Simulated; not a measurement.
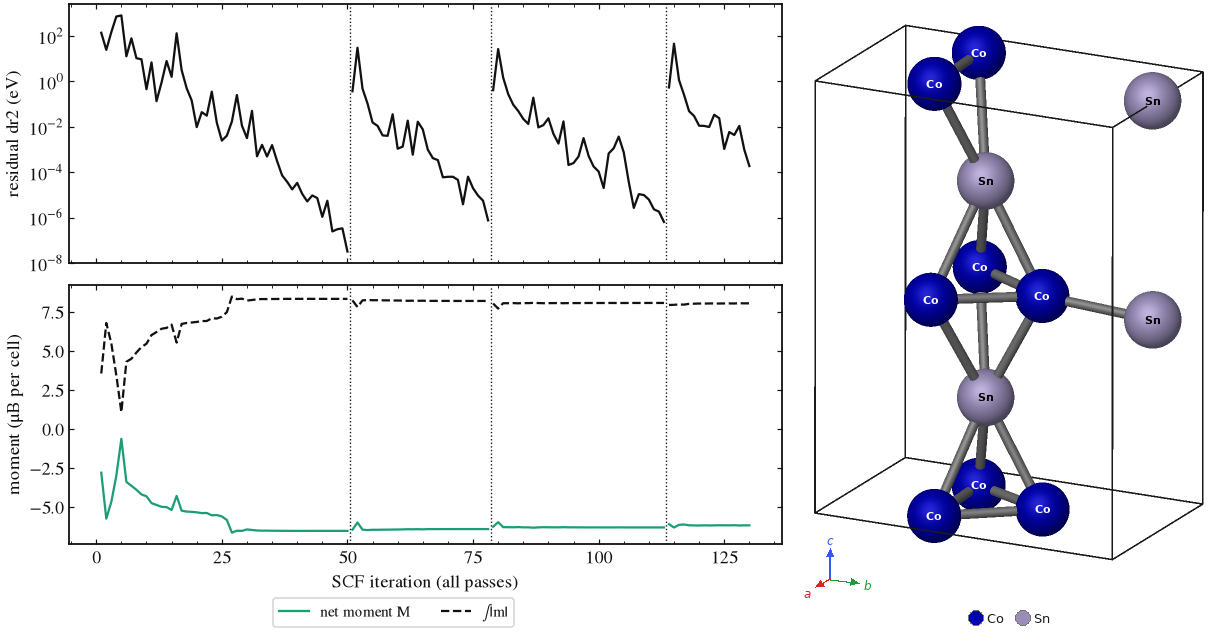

Beside the plot: the structure.

The plot shows the SCF iterations of a calculation: density residual dr2, magnetic moments. Each stretch between dotted lines is the SCF of one geometry step of a relaxation. dr2 is the charge part; the magnetisation has a residual of its own.

Program: an electronic-structure code.

```
crystal:
  lattice:
    - [-0.0034854248, 4.6413327828, -0.0466798947]
    - [-0.1561296506, -0.0671970636, 6.5020446534]
    - [9.0641885509, -0.0069001222, -0.2147168007]
  atoms:
    - { symbol: Co, position: [0.5038683901, 0.6132385792, 0.5046737831], spin: -1.42 }
    - { symbol: Co, position: [0.4996342725, 0.6130792019, 0.0099419369], spin: -1.42 }
    - { symbol: Co, position: [0.7570438988, 0.3270159667, -0.0026582005], spin: -1.3 }
    - { symbol: Co, position: [0.7779838756, 0.3215784107, 0.4996898704], spin: -1.3 }
    - { symbol: Co, position: [0.2359476308, 0.3214946652, 0.5057047438], spin: -1.3 }
    - { symbol: Co, position: [0.2428116125, 0.3199585792, 0.0022585419], spin: -1.3 }
    - { symbol: Sn, position: [0.4800292579, 0.4156903419, 0.2456771033] }
    - { symbol: Sn, position: [0.4978241183, 0.4206640731, 0.7494916096] }
    - { symbol: Sn, position: [0.4988631996, 0.9821701928, -0.0045968707] }
    - { symbol: Sn, position: [0.5059937438, 0.9853398695, 0.4898174821] }
basis:
  ecutwfc: 420
kpoints:
  mp_grid: { grid: [6, 4, 4] }
hamiltonian:
  xc: pbe
scf:
  occupations: { method: gaussian, width: 0.2 }
  lower_state_search: "off"
output:
  forces: true
  stress: true
  eigenvalues: true
  populations: true
magnetization:
  spin_polarized: true
relax:
  adjacent_minimum: "off"
  f_tol: 0.025
  max_steps: 60
  cell: { stress_tol: 0.25 }
```

Launched with:
```bash
dft run input.yaml --threads 4 --pin off --max-ram 8192MiB --backend cpu --events-out ev --progress --plain --runs-dir out
```

Q: Did the calculation converge?

A: It was still iterating, at step 130, when the time limit ended it. There are 4 passes, of 50, 28, 35 and 17 iterations. In pass 4 (steps counted along the axis), the residual first shoots up to about 50 at step 115. It is still falling at the last step (down to 1.9 × 10⁻⁴). The program keeps the magnetisation out of the quasi-Newton mixer until iteration 15 and then restarts the mixer with it.

Q: What happens to the magnetisation?

A: The net moment goes from −2.8 to −6.2 μB per cell, with excursions between −6.7 and −0.6 on the way, though in an unconverged run this needn't be final.

Time and hardware: the PBE cell relaxation behind this (10 atoms in its input) was stopped at its time limit after 8.9 min of wall time on 4 threads of AMD EPYC 7R43 (Zen 3), with a peak memory of 2.1 GiB. The host was shared with other jobs. The program was a development build.
